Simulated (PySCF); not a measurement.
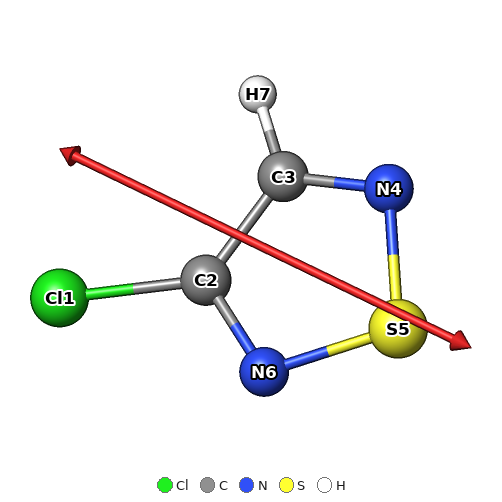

The double arrow shows the direction of the transition dipole to excited singlet state 2 (its length means nothing). Geometry: a frame of a GFN2-xTB molecular-dynamics simulation, not a minimum. Level of theory: TDDFT PBE0/def2-SVPD, vertical, gas phase, core orbitals frozen in the response (PySCF 2.14.0).

### How is the transition polarised?

Close to the long direction Cl1···S5.

### Where does the transition lie, and how strong is it?

5.30 eV (234 nm), oscillator strength 0.14, mainly HOMO → LUMO (weight 0.77); transition dipole 2.63 D.

Timing: the TDDFT PBE0/def2-SVPD run behind this (7 atoms in its input) took 10 s on one thread of Arm Neoverse V1, with a peak memory of 0.6 GiB. The host was shared, so the time is rough.
